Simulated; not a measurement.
# Effective band structure of YSc5Si6 (Y on 17 % of the Sc sites, one arrangement)

Wanted: the spectral function A(k,E) of YSc5Si6 (Y on 17 % of the Sc sites, one arrangement) along the parent's path.

Program: an electronic-structure code. Level of theory: DFT, PBE, plane-wave PAW, default files, scalar-relativistic. Results are calculated unless marked as measured.

The structure was built from a prototype and need not be the compound's stable phase.

## (1) The starting structure

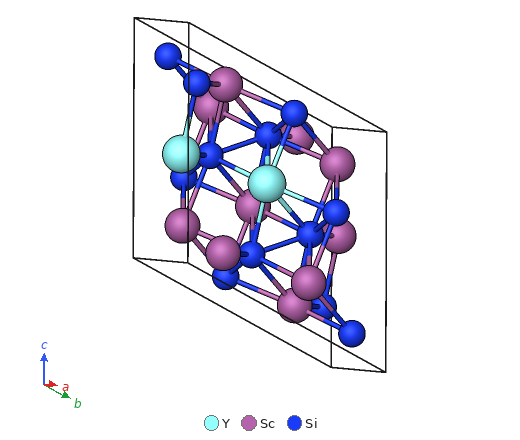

The cell as given, slightly off an axis (yttrium light teal, scandium purple, silicon blue).

## (2) Relaxing the atoms

Atoms near a foreign or missing neighbour move off the ideal sites, so they are relaxed first.

Input file input.yaml:

```yaml
crystal:
  lattice:
    - [2.0152511208, 4.9947771019, -3.6882246462]
    - [6.0457533625, -4.9947771019, -3.6882246462]
    - [-8.0610044834, 0.0, -3.6882246462]
  atoms:
    - { symbol: "Y", position: [0.745741535, 0.467327475, 0.53693099] }
    - { symbol: Sc, position: [0.245741535, 0.967327475, 0.53693099] }
    - { symbol: Sc, position: [0.9124082017, 0.6339941417, 0.2035976567] }
    - { symbol: Sc, position: [0.5790748683, 0.3006608083, 0.8702643233] }
    - { symbol: Sc, position: [0.4124082017, 0.1339941417, 0.2035976567] }
    - { symbol: Sc, position: [0.0790748683, 0.8006608083, 0.8702643233] }
    - { symbol: Sc, position: [0.4209251317, 0.6993391917, 0.1297356767] }
    - { symbol: Sc, position: [0.9209251317, 0.1993391917, 0.1297356767] }
    - { symbol: Sc, position: [0.5875917983, 0.8660058583, 0.7964023433] }
    - { symbol: Sc, position: [0.254258465, 0.532672525, 0.46306901] }
    - { symbol: Sc, position: [0.0875917983, 0.3660058583, 0.7964023433] }
    - { symbol: "Y", position: [0.754258465, 0.032672525, 0.46306901] }
    - { symbol: Si, position: [0.0726754033, 0.2338032833, 0.4435213133] }
    - { symbol: Si, position: [0.5726754033, 0.7338032833, 0.4435213133] }
    - { symbol: Si, position: [0.23934207, 0.40046995, 0.11018798] }
    - { symbol: Si, position: [0.9060087367, 0.0671366167, 0.7768546467] }
    - { symbol: Si, position: [0.73934207, 0.90046995, 0.11018798] }
    - { symbol: Si, position: [0.4060087367, 0.5671366167, 0.7768546467] }
    - { symbol: Si, position: [0.0939912633, 0.9328633833, 0.2231453533] }
    - { symbol: Si, position: [0.5939912633, 0.4328633833, 0.2231453533] }
    - { symbol: Si, position: [0.26065793, 0.09953005, 0.88981202] }
    - { symbol: Si, position: [0.9273245967, 0.7661967167, 0.5564786867] }
    - { symbol: Si, position: [0.76065793, 0.59953005, 0.88981202] }
    - { symbol: Si, position: [0.4273245967, 0.2661967167, 0.5564786867] }
kpoints:
  mp_grid: { grid: [6, 4, 4] }
scf:
  occupations: { method: fermi_dirac, width: 0.05 }
  n_extra_bands: 25
hamiltonian:
  xc: pbe
  pseudopotentials: { kind: paw }
output:
  forces: true
relax:
  f_tol: 0.04
  max_steps: 40
```

Started as:

```
> dft run input.yaml --threads 4 --pin off --max-ram 12288MiB --backend cpu --events-out ev --progress --plain --runs-dir out
```

Numbers of over 12 decimals in the logs are rounded to 6 here.

The log of the run:

```text
scf.n_extra_bands = 25 over 90 filled bands (N_el = 180.0): the run solves 115 bands
Engine: dft, x86_64-unknown-linux-gnu
Pseudopotentials: kind: paw
Pseudopotential: Y, paw, valence charge 11, recommended cutoff 420 eV (normal), Y.paw
Pseudopotential: Sc, paw, valence charge 11, recommended cutoff 420 eV (normal), Sc.paw
Pseudopotential: Si, paw, valence charge 4, recommended cutoff 420 eV (normal), Si.paw
Functional definition: PBE
  parameter kappa = 0.804
  parameter beta = 0.066725
  exchange = pbe_x(kappa = kappa, mu = beta*pi^2/3)
  correlation = pbe_c(beta = beta)
Crystal: 24 atoms, lattice volume = 445.496 Å³
Basis set: ecut = 420 eV, 8665 PW (Γ), exchange–correlation on 90×120×120 points (8 copies of the dense FFT grid, shifted against one another)
Bands: 115, of which v1, the nominal top of the filled ones, is band 90 counted from 1 (89 counted from 0)
Symmetry: 2 space group operations
Space group: P-1 (ITA 2), of the structure as read, at distance tolerance 7.6e-5 Å
k-points: 52 of 96
Non-local potential: Y, projectors of the file, l = 0: 3, l = 1: 2, l = 2: 2, l = 3: 1
Non-local potential: Sc, projectors of the file, l = 0: 3, l = 1: 2, l = 2: 3, l = 3: 1
Non-local potential: Si, projectors of the file, l = 0: 2, l = 1: 2, l = 2: 2
PAW form: soft (Blöchl's): semilocal exchange-correlation on the pseudo side does not see the compensation charge
PAW one-centre angular grid: Y, 590 points (default); XC on 64 Gauss nodes
PAW one-centre angular grid: Sc, 590 points (default); XC on 64 Gauss nodes
PAW one-centre angular grid: Si, 110 points (default); XC on 64 Gauss nodes
Initial density: superposition of atomic densities (neutral atoms: chi_scale 0, normalization atom), corrected by the library's trained network
Initial wavefunctions: pseudopotential atomic-orbital guess
Functional: x = pbe(κ = 0.804, μ = 0.219515), c = pbe(β = 0.066725)
SCF iter   1: F=—  HF=-36704.876696 eV  |F-HF|=—  |Δ(HF+E_count)|=         —  Δρ=2.54e-3  dr2=9.33e-2  ethr=1.77e-3  ⟨swp⟩=6.1  Hψ=25914  notcnv=0  defer=20
preconditioner: auto → Kerker (q_TF=auto, 2.346 Å⁻¹)  [metal: Δε(μ)=0.002 eV  Ē_g=5.500 eV  σ=0.050 eV  W_gap=0.01  n_scr=96 (ndim 8)  ℏωp=16.1 eV  f_vac=0.000  D(μ)=12.72/eV (n_scr^D=82)]
SCF iter   2: F=—  HF=-36704.872269 eV  |F-HF|=—  |Δ(HF+E_count)|=   4.43e-3  Δρ=1.41e-3  dr2=2.92e-2  ethr=5.18e-5  ⟨swp⟩=1.8  Hψ=7047  notcnv=0  defer=267
SCF iter   3: F=—  HF=-36704.870950 eV  |F-HF|=—  |Δ(HF+E_count)|=   1.32e-3  Δρ=2.52e-4  dr2=6.38e-4  ethr=1.62e-5  ⟨swp⟩=2.0  Hψ=6346  notcnv=0  defer=267
iter 4 did not close the SCF: its close was put off for the readings that it lacked (scf_convergence_deferred on its scf_iter line)
SCF iter   4: F=-36704.870877 eV  HF=-36704.870892 eV  |F-HF|=1.56e-5  |Δ(HF+E_count)|=   5.74e-5  Δρ=7.26e-5  dr2=3.81e-5  ethr=3.55e-7  ⟨swp⟩=2.0  Hψ=7089  notcnv=0  defer=267
iter 5 did not close the SCF: its close was put off for the readings that it lacked (scf_convergence_deferred on its scf_iter line)
SCF iter   5: F=-36704.870887 eV  HF=-36704.870888 eV  |F-HF|=1.40e-6  |Δ(HF+E_count)|=   3.67e-6  Δρ=2.20e-5  dr2=2.62e-6  ethr=2.12e-8  ⟨swp⟩=2.3  Hψ=8467  notcnv=0  defer=268
SCF iter   6: F=-36704.870888 eV  HF=-36704.870888 eV  |F-HF|=8.78e-8  |Δ(HF+E_count)|=   4.72e-7  Δρ=5.88e-6  dr2=1.92e-7  ethr=1.46e-9  ⟨swp⟩=1.0  Hψ=15870  notcnv=0
SCF 1 converged in 6 iterations: F = -36704.870888 eV  dr2 = 1.92e-7
  greatest PAW one-centre occupation: 0.998 electrons in one spin orbital (limit 2), on the Sc atom at site 6 (counted from 0), in its partial waves of l = 0
relax step   1: F+E_penalty+E_count = -36704.87088792 eV  Δ(F+E_penalty+E_count) = +0.000e0 eV  max|allowed force component| = 5.569e-1 eV/Å  Δτ_max = 0.0000 Å  (6 SCF iters, dr2 threshold 4.00e-5 eV, accepted)
Initial density: handed on by an earlier stage of this run
Initial wavefunctions: those handed on with the density
iter 1 solved again at ethr=5.39e-4 eV; its pass at ethr=3.10e-3 eV (dr2=9.70e-1 eV) is discarded
SCF iter   1: F=—  HF=-36705.010383 eV  |F-HF|=—  |Δ(HF+E_count)|=         —  Δρ=6.06e-3  dr2=9.40e-1  ethr=5.39e-4  ⟨swp⟩=1.1  Hψ=18690  notcnv=0  defer=462
preconditioner: auto → Kerker (q_TF=auto, 2.346 Å⁻¹)  [metal: Δε(μ)=0.011 eV  Ē_g=5.485 eV  σ=0.050 eV  W_gap=0.05  n_scr=96 (ndim 8)  ℏωp=16.1 eV  f_vac=0.000  D(μ)=12.76/eV (n_scr^D=84)]
SCF iter   2: F=—  HF=-36704.919869 eV  |F-HF|=—  |Δ(HF+E_count)|=   9.05e-2  Δρ=3.44e-3  dr2=3.28e-1  ethr=5.22e-4  ⟨swp⟩=2.0  Hψ=5972  notcnv=0  defer=462
SCF iter   3: F=—  HF=-36704.870137 eV  |F-HF|=—  |Δ(HF+E_count)|=   4.97e-2  Δρ=5.18e-4  dr2=2.79e-3  ethr=1.82e-4  ⟨swp⟩=2.9  Hψ=7994  notcnv=0  defer=465
SCF iter   4: F=—  HF=-36704.870148 eV  |F-HF|=—  |Δ(HF+E_count)|=   1.11e-5  Δρ=1.80e-4  dr2=3.04e-4  ethr=1.55e-6  ⟨swp⟩=2.0  Hψ=8112  notcnv=0  defer=465
iter 5 did not close the SCF: its close was put off for the readings that it lacked (scf_convergence_deferred on its scf_iter line)
SCF iter   5: F=-36704.870086 eV  HF=-36704.870096 eV  |F-HF|=9.70e-6  |Δ(HF+E_count)|=   5.21e-5  Δρ=4.31e-5  dr2=1.50e-5  ethr=1.69e-7  ⟨swp⟩=2.0  Hψ=7046  notcnv=0  defer=465
SCF iter   6: F=-36704.870093 eV  HF=-36704.870094 eV  |F-HF|=4.47e-7  |Δ(HF+E_count)|=   2.09e-6  Δρ=1.14e-5  dr2=8.28e-7  ethr=8.34e-9  ⟨swp⟩=2.1  Hψ=17808  notcnv=0
SCF 2 converged in 6 iterations: F = -36704.870093 eV  dr2 = 8.28e-7
relax step   2: F+E_penalty+E_count = -36704.87009336 eV  Δ(F+E_penalty+E_count) = +7.946e-4 eV  max|allowed force component| = 7.675e-1 eV/Å  Δτ_max = 0.1005 Å  (6 SCF iters, dr2 threshold 1.94e-5 eV, rejected (line search))
SCF iter   1: F=—  HF=-36705.054005 eV  |F-HF|=—  |Δ(HF+E_count)|=         —  Δρ=4.10e-3  dr2=4.05e-1  ethr=2.25e-3  ⟨swp⟩=4.0  Hψ=11374  notcnv=0  defer=486
preconditioner: auto → Kerker (q_TF=auto, 2.346 Å⁻¹)  [metal: Δε(μ)=0.001 eV  Ē_g=5.512 eV  σ=0.050 eV  W_gap=0.00  n_scr=96 (ndim 8)  ℏωp=16.1 eV  f_vac=0.000  D(μ)=12.83/eV (n_scr^D=84)]
SCF iter   2: F=—  HF=-36705.014500 eV  |F-HF|=—  |Δ(HF+E_count)|=   3.95e-2  Δρ=2.36e-3  dr2=1.46e-1  ethr=2.25e-4  ⟨swp⟩=1.6  Hψ=6967  notcnv=0  defer=483
SCF iter   3: F=—  HF=-36704.990659 eV  |F-HF|=—  |Δ(HF+E_count)|=   2.38e-2  Δρ=3.83e-4  dr2=1.39e-3  ethr=8.09e-5  ⟨swp⟩=2.0  Hψ=7879  notcnv=0  defer=483
SCF iter   4: F=—  HF=-36704.990562 eV  |F-HF|=—  |Δ(HF+E_count)|=   9.76e-5  Δρ=1.11e-4  dr2=1.88e-4  ethr=7.73e-7  ⟨swp⟩=2.0  Hψ=7572  notcnv=0  defer=483
SCF iter   5: F=—  HF=-36704.990531 eV  |F-HF|=—  |Δ(HF+E_count)|=   3.10e-5  Δρ=3.04e-5  dr2=6.82e-6  ethr=1.04e-7  ⟨swp⟩=2.0  Hψ=7061  notcnv=0  defer=483
SCF iter   6: F=—  HF=-36704.990772 eV  |F-HF|=—  |Δ(HF+E_count)|=   2.42e-4  Δρ=7.73e-6  dr2=3.37e-7  ethr=3.79e-9  ⟨swp⟩=2.7  Hψ=10277  notcnv=0  defer=483
SCF iter   7: F=-36704.990772 eV  HF=-36704.990772 eV  |F-HF|=1.77e-8  |Δ(HF+E_count)|=   5.42e-8  Δρ=2.23e-6  dr2=3.32e-8  ethr=5.56e-11  ⟨swp⟩=4.1  Hψ=17273  notcnv=0
SCF 3 converged in 7 iterations: F = -36704.990772 eV  dr2 = 3.32e-8
relax step   3: F+E_penalty+E_count = -36704.99077210 eV  Δ(F+E_penalty+E_count) = -1.199e-1 eV  max|allowed force component| = 1.707e-1 eV/Å  Δτ_max = 0.0496 Å  (7 SCF iters, accepted)
SCF iter   1: F=—  HF=-36705.001114 eV  |F-HF|=—  |Δ(HF+E_count)|=         —  Δρ=8.52e-4  dr2=1.37e-2  ethr=1.61e-4  ⟨swp⟩=2.5  Hψ=10003  notcnv=0  defer=481
preconditioner: auto → Kerker (q_TF=auto, 2.346 Å⁻¹)  [metal: Δε(μ)=0.005 eV  Ē_g=5.497 eV  σ=0.050 eV  W_gap=0.02  n_scr=96 (ndim 8)  ℏωp=16.1 eV  f_vac=0.000  D(μ)=12.78/eV (n_scr^D=84)]
SCF iter   2: F=—  HF=-36704.999793 eV  |F-HF|=—  |Δ(HF+E_count)|=   1.32e-3  Δρ=4.87e-4  dr2=4.33e-3  ethr=7.61e-6  ⟨swp⟩=1.0  Hψ=6916  notcnv=0  defer=481
SCF iter   3: F=—  HF=-36704.999096 eV  |F-HF|=—  |Δ(HF+E_count)|=   6.97e-4  Δρ=6.81e-5  dr2=3.48e-5  ethr=2.40e-6  ⟨swp⟩=2.0  Hψ=7313  notcnv=0  defer=481
SCF iter   4: F=—  HF=-36704.999314 eV  |F-HF|=—  |Δ(HF+E_count)|=   2.18e-4  Δρ=2.32e-5  dr2=4.28e-6  ethr=1.93e-8  ⟨swp⟩=2.0  Hψ=7841  notcnv=0  defer=481
iter 5 did not close the SCF: its close was put off for the readings that it lacked (scf_convergence_deferred on its scf_iter line)
SCF iter   5: F=-36704.999314 eV  HF=-36704.999314 eV  |F-HF|=1.27e-7  |Δ(HF+E_count)|=   5.84e-7  Δρ=5.15e-6  dr2=2.10e-7  ethr=2.38e-9  ⟨swp⟩=2.2  Hψ=7185  notcnv=0  defer=481
SCF iter   6: F=-36704.999314 eV  HF=-36704.999314 eV  |F-HF|=9.36e-9  |Δ(HF+E_count)|=   3.15e-8  Δρ=1.37e-6  dr2=1.55e-8  ethr=1.17e-10  ⟨swp⟩=1.4  Hψ=16569  notcnv=0
SCF 4 converged in 6 iterations: F = -36704.999314 eV  dr2 = 1.55e-8
relax step   4: F+E_penalty+E_count = -36704.99931377 eV  Δ(F+E_penalty+E_count) = -8.542e-3 eV  max|allowed force component| = 1.430e-2 eV/Å  Δτ_max = 0.0211 Å  (6 SCF iters, dr2 threshold 1.82e-6 eV, accepted)
iter 1 solved again at ethr=8.98e-12 eV; its pass at ethr=3.10e-3 eV (dr2=1.62e-8 eV) is discarded
SCF iter   1: F=—  HF=-36704.999292 eV  |F-HF|=—  |Δ(HF+E_count)|=         —  Δρ=1.60e-6  dr2=1.65e-8  ethr=8.98e-12  ⟨swp⟩=2.2  Hψ=15646  notcnv=0  defer=481
preconditioner: auto → Kerker (q_TF=auto, 2.346 Å⁻¹)  [metal: Δε(μ)=0.004 eV  Ē_g=5.500 eV  σ=0.050 eV  W_gap=0.02  n_scr=96 (ndim 8)  ℏωp=16.1 eV  f_vac=0.000  D(μ)=12.78/eV (n_scr^D=84)]
iter 2 did not close the SCF: its close was put off for the readings that it lacked (scf_convergence_deferred on its scf_iter line)
SCF iter   2: F=-36704.999314 eV  HF=-36704.999314 eV  |F-HF|=3.75e-9  |Δ(HF+E_count)|=   2.20e-5  Δρ=9.07e-7  dr2=6.95e-9  ethr=8.98e-12  ⟨swp⟩=2.0  Hψ=10333  notcnv=0  defer=481
iter 3 did not close the SCF: its close was put off for the readings that it lacked (scf_convergence_deferred on its scf_iter line)
SCF iter   3: F=-36704.999314 eV  HF=-36704.999314 eV  |F-HF|=7.57e-10  |Δ(HF+E_count)|=  5.68e-10  Δρ=3.45e-7  dr2=1.32e-9  ethr=3.86e-12  ⟨swp⟩=1.5  Hψ=5543  notcnv=0  defer=481
iter 4 did not close the SCF: its close was put off for the readings that it lacked (scf_convergence_deferred on its scf_iter line)
SCF iter   4: F=-36704.999314 eV  HF=-36704.999314 eV  |F-HF|=2.18e-11  |Δ(HF+E_count)|=  1.60e-10  Δρ=1.32e-7  dr2=7.59e-11  ethr=1.00e-12  ⟨swp⟩=2.0  Hψ=6163  notcnv=0  defer=481
iter 5 did not close the SCF: its close was put off for the readings that it lacked (scf_convergence_deferred on its scf_iter line)
SCF iter   5: F=-36704.999314 eV  HF=-36704.999314 eV  |F-HF|=0.00e0  |Δ(HF+E_count)|=    0.00e0  Δρ=5.95e-8  dr2=1.15e-11  ethr=1.00e-12  ⟨swp⟩=1.0  Hψ=5498  notcnv=0  defer=481
SCF iter   6: F=-36704.999314 eV  HF=-36704.999314 eV  |F-HF|=7.28e-12  |Δ(HF+E_count)|=  7.28e-12  Δρ=1.40e-8  dr2=6.12e-13  ethr=1.00e-12  ⟨swp⟩=1.0  Hψ=11686  notcnv=0
SCF 5 converged in 6 iterations: F = -36704.999314 eV  dr2 = 6.12e-13
relax step   5: F+E_penalty+E_count = -36704.99931378 eV  Δ(F+E_penalty+E_count) = -7.320e-9 eV  max|allowed force component| = 1.429e-2 eV/Å  Δτ_max = 0.0000 Å  (6 SCF iters, accepted)
SCF converged after 6 iterations
Free energy (F): -36704.999314 eV
Harris-Foulkes:  -36704.999314 eV  (|F-HF|=7.28e-12)
Internal energy: -36704.894223 eV  (E = F + TS)
E sigma→0 (E₀):  -36704.946768 eV
Entropy (-TS):   -0.105091 eV (-4.379 meV/atom)
Fermi energy:    10.525265 eV
--- Per-component energies (eV) ---
  E_band       = -1519.835157
  E_kinetic    = 3738.202148
  E_local      = -9800.093981  (includes V_loc(G=0)·N_el)
  E_nonlocal   = 1233.366955
  E_hartree    = 3443.011063
  E_xc         = -2074.683380
  E_vxc        = -2281.057315  (∫ρ·V_xc dr)
  E_paw        = -21358.395719  (= ΣΔE_a)
  E_vpaw       = -1296.275285  (= ΣTr[D̂ρ^β])
  E_aug_tail   = 0.000180  (compensation charges beyond the density's cutoff)
  E_ewald      = -11886.301489
  E_smearing   = -0.105091  (= −TS)
  E_closure    = -0.000000  (closes the sum)
  Σ components = -36704.999314   (vs F -36704.999314, Δ=0.00e0)
--- Forces (eV/Å), atoms counted from 1 ---
  atom   1  Y      0.00056738    -0.00604966     0.00610397
  atom   2  Sc    -0.00245383     0.00454339     0.00869130
  atom   3  Sc     0.00551572     0.00124809    -0.00054671
  atom   4  Sc    -0.00149618     0.00139653    -0.00520231
  atom   5  Sc     0.00078579     0.00152692    -0.00275708
  atom   6  Sc     0.00403653     0.00019455     0.00333856
  atom   7  Sc    -0.00403653    -0.00019455    -0.00333856
  atom   8  Sc     0.00149618    -0.00139653     0.00520231
  atom   9  Sc    -0.00551572    -0.00124809     0.00054671
  atom  10  Sc     0.00245383    -0.00454339    -0.00869130
  atom  11  Sc    -0.00078579    -0.00152692     0.00275708
  atom  12  Y     -0.00056738     0.00604966    -0.00610397
  atom  13  Si     0.00914773    -0.00620596     0.01429011
  atom  14  Si     0.00436206     0.00629336     0.00146912
  atom  15  Si     0.00384728     0.00122755    -0.00289588
  atom  16  Si    -0.00680514     0.00269446     0.00249695
  atom  17  Si    -0.00771972    -0.00091865    -0.00616744
  atom  18  Si    -0.01184362     0.00324693    -0.00478702
  atom  19  Si     0.01184362    -0.00324693     0.00478702
  atom  20  Si     0.00680514    -0.00269446    -0.00249695
  atom  21  Si    -0.00384728    -0.00122755     0.00289588
  atom  22  Si    -0.00436206    -0.00629336    -0.00146912
  atom  23  Si     0.00771972     0.00091865     0.00616744
  atom  24  Si    -0.00914773     0.00620596    -0.01429011
  max |Σ_I F_I| component: 8.67e-19 eV/Å
--- Relaxed structure (5 steps of the walk, 4 accepted, 0 SCFs on fresh bases) ---
  F+E_penalty+E_count = -36704.99931378 eV   max|allowed force component| = 1.429e-2 eV/Å
  atoms:
    - { symbol: Y, position: [0.749634, 0.465944, 0.536533] }
    - { symbol: Sc, position: [0.246750, 0.967752, 0.537918] }
    - { symbol: Sc, position: [0.911716, 0.632347, 0.204248] }
    - { symbol: Sc, position: [0.577074, 0.302433, 0.870722] }
    - { symbol: Sc, position: [0.411932, 0.133046, 0.201357] }
    - { symbol: Sc, position: [0.078839, 0.802224, 0.871246] }
    - { symbol: Sc, position: [0.421161, 0.697776, 0.128754] }
    - { symbol: Sc, position: [0.922926, 0.197567, 0.129278] }
    - { symbol: Sc, position: [0.588284, 0.867653, 0.795752] }
    - { symbol: Sc, position: [0.253250, 0.532248, 0.462082] }
    - { symbol: Sc, position: [0.088068, 0.366954, 0.798643] }
    - { symbol: Y, position: [0.750366, 0.034056, 0.463467] }
    - { symbol: Si, position: [0.081369, 0.230147, 0.439201] }
    - { symbol: Si, position: [0.568657, 0.730006, 0.441791] }
    - { symbol: Si, position: [0.237341, 0.400635, 0.110042] }
    - { symbol: Si, position: [0.907944, 0.069890, 0.782658] }
    - { symbol: Si, position: [0.739632, 0.899785, 0.105337] }
    - { symbol: Si, position: [0.401386, 0.571277, 0.779881] }
    - { symbol: Si, position: [0.098614, 0.928723, 0.220119] }
    - { symbol: Si, position: [0.592056, 0.430110, 0.217342] }
    - { symbol: Si, position: [0.262659, 0.099365, 0.889958] }
    - { symbol: Si, position: [0.931343, 0.769994, 0.558209] }
    - { symbol: Si, position: [0.760368, 0.600215, 0.894663] }
    - { symbol: Si, position: [0.418631, 0.269853, 0.560799] }
```

It took 2 min on 4 threads of Intel Xeon Platinum 8488C (Sapphire Rapids), shared host; peak memory 2.7 GiB; 7.7 min of CPU time.

The steps of the relaxation:

| step | energy less that of the first step (eV) | largest force component (eV/Å) |
| --- | --- | --- |
| 1 | 0.0000 | 0.5569 |
| 2 | 0.0008 | 0.7675 |
| 3 | -0.1199 | 0.1707 |
| 4 | -0.1284 | 0.0143 |
| 5 | -0.1284 | 0.0143 |

Relaxation step 2 was tried and not accepted.

The run keeps the 2 symmetry operations that it works with, so distortions that break them were not tested.

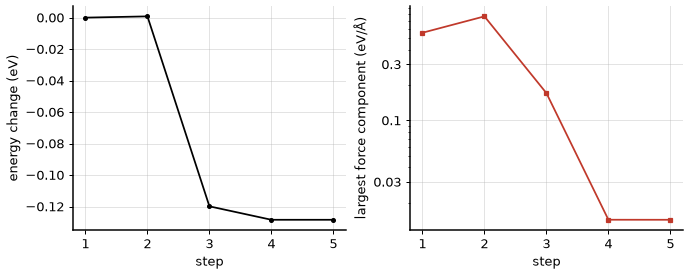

Energy and largest force along the relaxation.

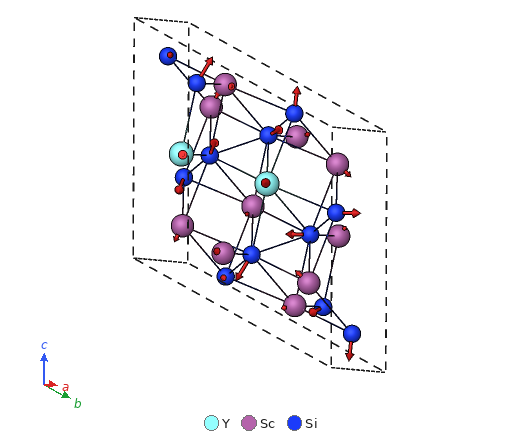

Displacements in the relaxation, exaggerated; the longest in the cell stands for 0.07 Å.

The atoms that moved most (Å):

| atom | dx | dy | dz | length |
| --- | --- | --- | --- | --- |
| Si24 | -0.030 | -0.062 | 0.003 | 0.069 |
| Si13 | 0.030 | 0.062 | -0.003 | 0.069 |
| Si20 | 0.026 | 0.004 | 0.039 | 0.047 |
| Si16 | -0.026 | -0.004 | -0.039 | 0.047 |
| Si18 | -0.009 | -0.044 | -0.009 | 0.046 |
| Si19 | 0.009 | 0.044 | 0.009 | 0.046 |
| Si23 | -0.036 | -0.005 | -0.019 | 0.041 |
| Si17 | 0.036 | 0.005 | 0.019 | 0.041 |

Final coordinates:

```cif
data_structure
_symmetry_space_group_name_H-M 'P 1'
_symmetry_Int_Tables_number 1
_cell_length_a 6.5278
_cell_length_b 8.6661
_cell_length_c 8.8647
_cell_angle_alpha 117.214
_cell_angle_beta 92.617
_cell_angle_gamma 89.150
_cell_volume 445.50
loop_
_atom_site_label
_atom_site_type_symbol
_atom_site_fract_x
_atom_site_fract_y
_atom_site_fract_z
_atom_site_occupancy
Y1 Y 0.74963 0.46594 0.53653 1
Sc2 Sc 0.24675 0.96775 0.53792 1
Sc3 Sc 0.91172 0.63235 0.20425 1
Sc4 Sc 0.57707 0.30243 0.87072 1
Sc5 Sc 0.41193 0.13305 0.20136 1
Sc6 Sc 0.07884 0.80222 0.87125 1
Sc7 Sc 0.42116 0.69778 0.12875 1
Sc8 Sc 0.92293 0.19757 0.12928 1
Sc9 Sc 0.58828 0.86765 0.79575 1
Sc10 Sc 0.25325 0.53225 0.46208 1
Sc11 Sc 0.08807 0.36695 0.79864 1
Y12 Y 0.75037 0.03406 0.46347 1
Si13 Si 0.08137 0.23015 0.43920 1
Si14 Si 0.56866 0.73001 0.44179 1
Si15 Si 0.23734 0.40063 0.11004 1
Si16 Si 0.90794 0.06989 0.78266 1
Si17 Si 0.73963 0.89979 0.10534 1
Si18 Si 0.40139 0.57128 0.77988 1
Si19 Si 0.09861 0.92872 0.22012 1
Si20 Si 0.59206 0.43011 0.21734 1
Si21 Si 0.26266 0.09937 0.88996 1
Si22 Si 0.93134 0.76999 0.55821 1
Si23 Si 0.76037 0.60021 0.89466 1
Si24 Si 0.41863 0.26985 0.56080 1
```

Numbers from this step:

* free energy: -36704.9993 eV
* energy at zero smearing: -36704.9468 eV
* smearing term TS: 0.1051 eV
* Fermi energy: 10.53 eV
* symmetry operations: 2

The relaxation ends 5.4 meV an atom lower, with a largest force component of 0.014 eV/Å.

(Continued in part 2 of 3.)

[Logs are printed without paths, hosts, clocks, repeated set-up lines and the standing remarks that a program may print on its own settings, such as how far it seeks lower states.]

[Hosts, paths, dates, database ids (printed as entryN), source tags and the programs' standing remarks are cut or masked in the printed files.]

[Maps of the electrostatic potential energy from the program leave out the sawtooth potential of an applied field or a dipole correction, so their vacuum need not be flat; work functions include it.]
